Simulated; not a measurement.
```xyz
9
charge 0, multiplicity 1
Si   -0.3365    1.4756   -0.6881
B     0.0918   -0.2769    0.1375
C     0.5490   -1.6763    0.0837
C     0.1472   -1.2122    1.2744
H     0.5149    1.7608   -1.8750
H    -0.1812    2.6007    0.2738
H    -1.7569    1.4520   -1.1389
H     0.9352   -2.5808   -0.3653
H     0.0365   -1.5429    2.2978
```

Describe the molecule in this file.

Formula C2H5BSi. Coordination, clear cases only: 1 Si tetrahedral.

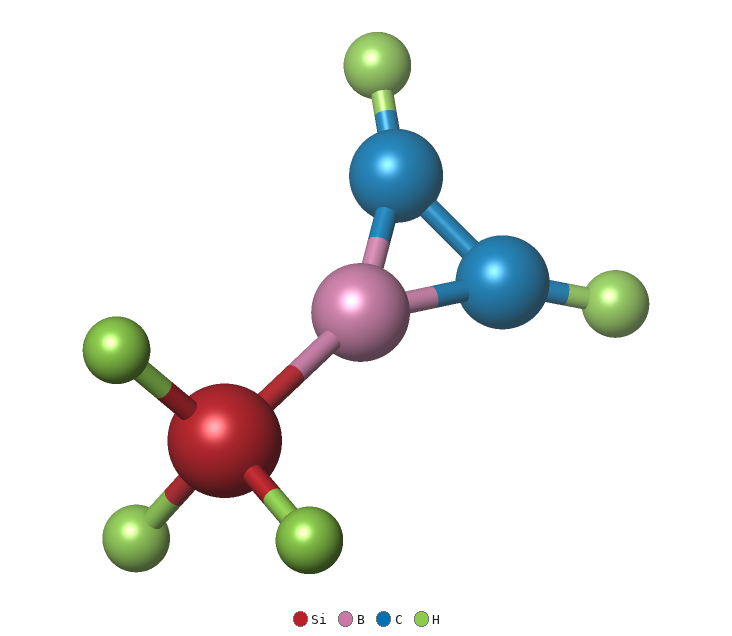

The picture comes from a calculation with the program.

The r2SCAN-D4/def2-TZVPP run behind this (9 atoms in its input) took 3.8 s of wall time on 2 threads of Intel Xeon Platinum 8259CL. The host was shared with other jobs. The program was a development build.
